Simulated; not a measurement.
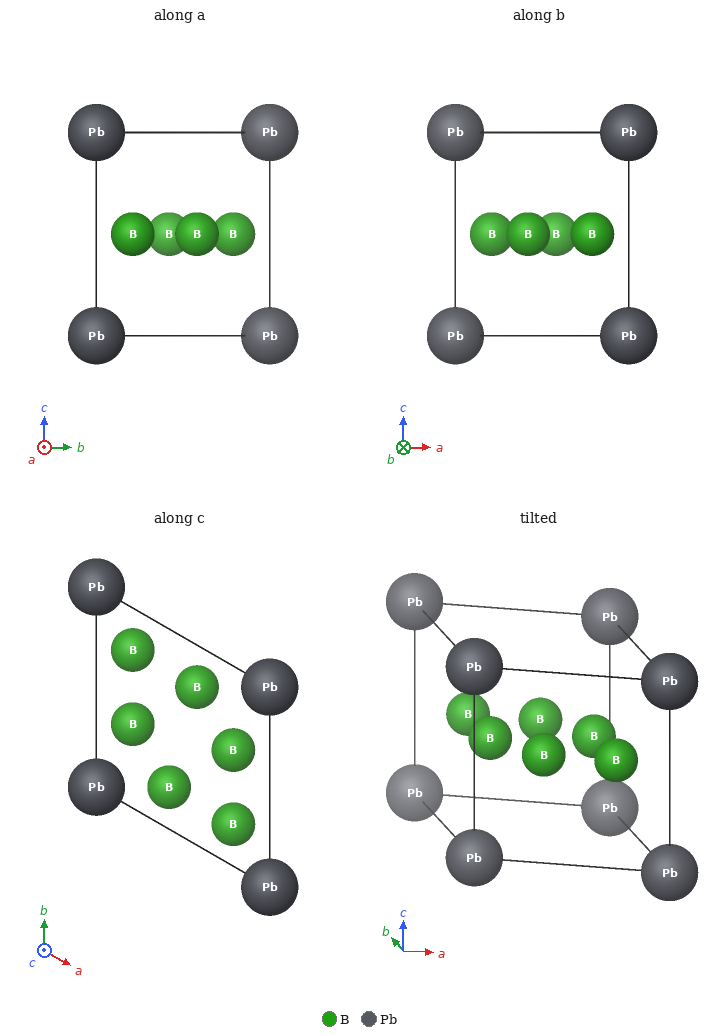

Structure drawing (spheres-only), viewed along the a axis, along the b axis, along the c axis and slightly off an axis. The conventional unit cell is outlined; an atom on or near a face, edge or corner is repeated at each equivalent position.

Lattice parameters: a = 4.6820 Å, b = 4.6820 Å, c = 4.7558 Å, α = 90.000°, β = 90.000°, γ = 120.000°.

**Transcribe the picture into a CIF in P1 with every atom of the cell, with free fractional coordinates to two decimals.**

```cif
data_structure
_symmetry_space_group_name_H-M 'P 1'
_symmetry_Int_Tables_number 1
_cell_length_a 4.6820
_cell_length_b 4.6820
_cell_length_c 4.7558
_cell_angle_alpha 90.000
_cell_angle_beta 90.000
_cell_angle_gamma 120.000
_cell_volume 90.28
loop_
_atom_site_label
_atom_site_type_symbol
_atom_site_fract_x
_atom_site_fract_y
_atom_site_fract_z
_atom_site_occupancy
B1 B 0.21 0.79 0.50 1
B2 B 0.21 0.42 0.50 1
B3 B 0.58 0.79 0.50 1
B4 B 0.79 0.21 0.50 1
B5 B 0.79 0.58 0.50 1
B6 B 0.42 0.21 0.50 1
Pb1 Pb 0.00 0.00 0.00 1
```

It goes back to a random cell made by a generator, so it need not be a real form of the compound. Atoms and cell were optimised with the program, DFT PBE, scalar-relativistic, plane waves, PAW.

Time and hardware: the PBE cell relaxation behind this (7 atoms in its input) took 59 s of wall time on one thread of Intel Xeon at 2.7 GHz, with a peak memory of 0.5 GiB. Command: `dft run input.yaml --threads 1 --pin off --max-ram 2560MiB --backend cpu --events-out ev --progress --plain --runs-dir out`. The host was shared, and the program was a development build.
